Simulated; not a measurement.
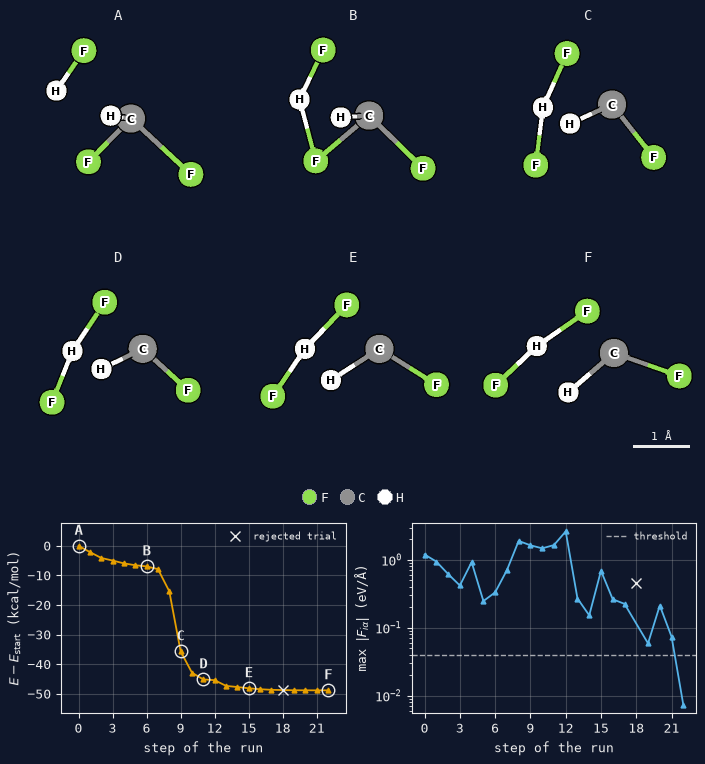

Frames of a constrained relaxation of CH2F3 (multiplicity 2), marked on the history of the run. The picture is a ball-and-stick view, seen from a free direction.

The reaction that was planned forms F1–H5 and breaks F1–C2 (atoms numbered from 1 in input order).

Method: UKS PBE0-D4/def2-SVP.

Input file:
```yaml
crystal:
  periodic: [false, false, false]
  atoms:
    - {symbol: F, position_ang: [-0.418700, 1.047600, -0.743500]}
    - {symbol: C, position_ang: [0.277400, 0.109400, 0.330300]}
    - {symbol: F, position_ang: [-0.129400, -0.958700, -0.479900]}
    - {symbol: F, position_ang: [1.298000, -0.672200, 1.089600]}
    - {symbol: H, position_ang: [-0.625100, 0.111600, -1.335400]}
    - {symbol: H, position_ang: [-0.402100, 0.362200, 1.139000]}
basis:
  gaussian: {orbitals: def2-SVP}
magnetization: {spin_polarized: true, initial_magnetization: 1}
hamiltonian: {xc: pbe0, dispersion: d4}
relax: {f_tol: 0.04, max_steps: 150, escape_saddle: false, constraints: [{distance: [0, 4]}, {distance: [0, 1]}]}
```

Command:
```bash
dft run in.yaml --threads 4 --pin off --events-out ev --progress --plain --max-ram 9574MiB
```

### What happens along the run?

Over 21 accepted moves (22 points after the start) the energy falls by 48.8 kcal/mol. The largest force component left free by the constraints goes from 1.2 to 0.0073 eV/Å. The line search rejected the trial step at point 18 of the run, counted from 0. The largest move after the best rigid fit is that of F3, 1.19 Å. By element the largest moves are F 1.19 Å, H 0.77 Å, C 0.54 Å. Near-neighbour distances that change, for instance: C2–F3 1.401 → 2.633 Å, F3–H5 1.457 → 1.030 Å, C2–F4 1.493 → 1.273 Å, C2–H6 1.086 → 1.103 Å. New bonds form, among them: F3–H5 (1.46 → 1.03 Å). Bonds break, among them: C2–F3 (1.40 → 2.63 Å). Bond angles that change, for instance: F4–C2–H6 99.8° → 120.7°. From step 0 to 6: H5 moves most (0.25 Å), energy −6.94 kcal/mol. From step 6 to 9: C2 moves most (0.35 Å), energy −28.7 kcal/mol. From step 9 to 11: F3 moves most (0.26 Å), energy −9.46 kcal/mol. From step 11 to 15: F and H atoms move most (0.33 Å), energy −2.99 kcal/mol. From step 15 to 22: F4 moves most (0.33 Å), energy −0.70 kcal/mol.

```tsv
step	E − E(0), kcal/mol	largest force component, eV/Å	note
0	0.00	1.2006	
1	-2.08	0.9443	
2	-4.08	0.6187	
3	-4.96	0.4195	
4	-5.91	0.9264	
5	-6.54	0.2474	
6	-6.94	0.3324	
7	-7.86	0.7058	
8	-15.34	1.9035	
9	-35.66	1.6408	
10	-42.85	1.4802	
11	-45.12	1.6533	
12	-45.37	2.6275	
13	-47.30	0.2698	
14	-47.69	0.1526	
15	-48.11	0.6911	
16	-48.42	0.2627	
17	-48.63	0.2251	
18	-48.55	0.4549	rejected
19	-48.78	0.0589	
20	-48.79	0.2126	
21	-48.80	0.0739	
22	-48.81	0.0073
```

The PBE0-D4/def2-SVP run behind this (6 atoms in its input) took 20 s on 4 threads of Arm Neoverse V1. The host was shared with other jobs. The program was a development build.
